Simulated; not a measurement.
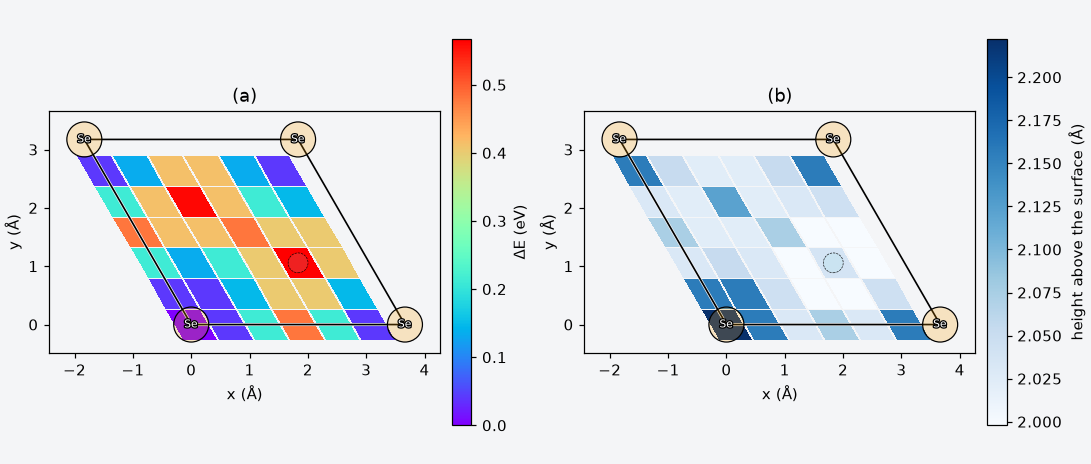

Cl on a two-dimensional sheet of ZrSe₂ of the 1H type (3 atoms of substrate and one adsorbate in a 1 × 1 cell). Cl is moved over the surface cell; relaxed at each place: the height of the adsorbate's atoms; substrate rigid; the origin of the map has the adsorbate above Se2. Places are given modulo a cell vector. The map is drawn in real space over the plane of the surface. Grid: 6 × 6 points; 10 points were computed and 26 follow by symmetry. All energies are given in eV relative to the lowest grid point. The magnetic moment jumps between some neighbouring points. With one adsorbate in each 1 × 1 cell, its nearest image is 3.7 Å away, so neighbouring adsorbates interact. These are results of DFT PBE+D3(BJ), scalar-relativistic, plane waves, PAW, not measurements. Settings: cutoff 420 eV, k-mesh 9×9×1, gaussian smearing 0.05 eV, spin-polarised.

Panel (a) is the energy and panel (b) the computed height above the surface on the same grid.

Drawn: one coloured cell a grid point, labelled circles for the atoms of the top layer and small ones for the second layer, the outline of one cell of the plane.

> How does the height above the surface vary over the map, and what is it at the lowest grid point?

It runs from 2.00 Å at (3/6, 1/6) of the cell vectors [nearest 1 Se at 2.57 Å] to 2.22 Å at the top site over a surface Se atom, (0/6, 0/6) of the cell vectors. At the lowest grid point, the top site over a surface Se atom, (0/6, 0/6) of the cell vectors, it is 2.22 Å.

PAW datasets: the set soft_1.

Time and hardware: the run behind this (4 atoms in its input) took 66 min of wall time on one thread of Arm Neoverse N1. Command: `dft run input.yaml --threads 1 --pin off --max-ram 3072MiB --backend cpu --events-out ev --progress --plain --runs-dir out`. The host was shared with other jobs. The program was a development build.
